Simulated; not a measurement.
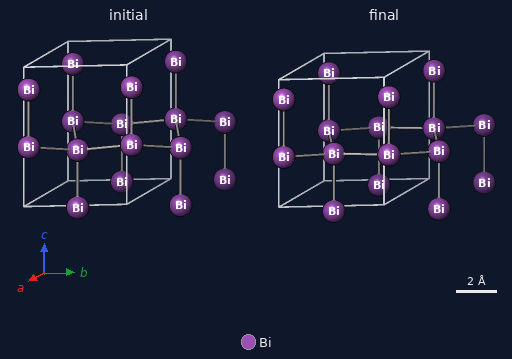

The structure of solid Bi (built on the lonsdaleite_194 type) (coarse preliminary run) before (left) and after (right) a relaxation, at one scale.

The picture is a ball-and-stick view of the cell of the calculation, repeated 2 × 2 × 1 with one cell outlined, seen from a free direction.

Case: lonsdaleite type (P6_3/mmc, No. 194).

Method: DFT PBEsol, scalar-relativistic, plane waves, PAW. Settings: plane-wave cutoff 420 eV; k-point mesh 6 × 6 × 4; occupations gaussian; smearing width 0.1 eV; no spin polarisation; cell and atoms relaxed; force threshold 0.04 eV/Å; at most 70 steps.

**Summarise the run.**

The largest moves relative to the cell, 0.13 Å, are those of Bi atoms. The volume changes by −4.7 %, with a = b 5.275 → 5.385 Å (+2.1 %), c 7.403 → 6.768 Å (−8.6 %). Some distances before and after: Bi–Bi 3.113 → 3.126 Å. Bond angles that change, for instance: Bi–Bi–Bi 102.0° → 96.0°, Bi–Bi–Bi 115.8° → 118.9°. The space group stays P6_3/mmc (No. 194). The energy falls by 69.3 meV per cell of the calculation in 4 accepted moves (5 points after the start). Largest force component: 0.08 eV/Å at the start, 0.005 eV/Å at the end. The pressure goes from −0.02 to 0.13 GPa. The SCF was repeated once at an unchanged geometry on a basis and grid sized afresh for the cell, which shifted the energy by 0.9 meV per cell of the calculation at most. The run took roughly 27 core-seconds on a shared host.
